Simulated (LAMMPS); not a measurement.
# Quenching a melt: 80SiO₂–20Na₂O (mol %) glass

90 atoms are held at 4500 K as a melt and then, over the shaded 420 ps, cooled to 300 K at 10 K/ps at fixed volume, with the pair potential of Pedone and co-workers (2006) in LAMMPS; the cell has 2.38 g/cm³. Dots are single snapshots, and so few atoms make the temperature jump about.

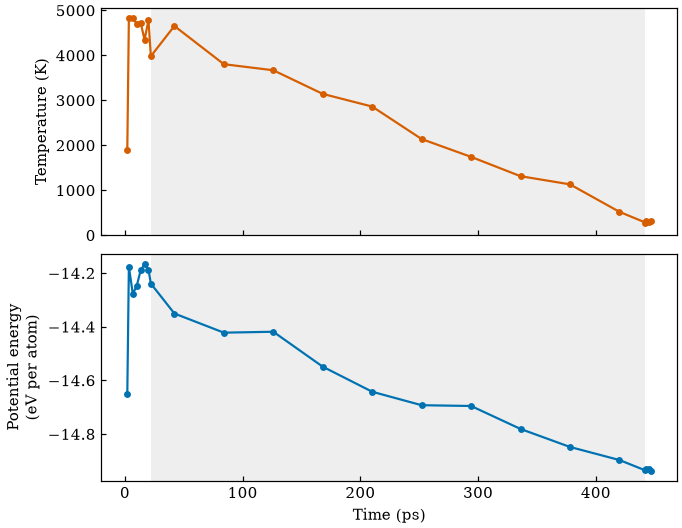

From the melt to the end the potential energy falls by 0.73 eV per atom. Atoms that swing about fixed places lose 3/2 k_B of it for each kelvin, 0.54 eV from the mean 4509 K of the melt to 300 K; the other 0.19 eV goes with the change of structure, and with the wider swings of a melt. 10 K/ps is 1 × 10¹³ K/s, far faster than bulk samples can be quenched.

Unless a measurement is named, the values are calculated.

Cost of the run (LAMMPS, preparing the cell, Na2Si4O9, 90 atoms): 94 s of wall time on 1 thread of Arm Neoverse V1, shared host.
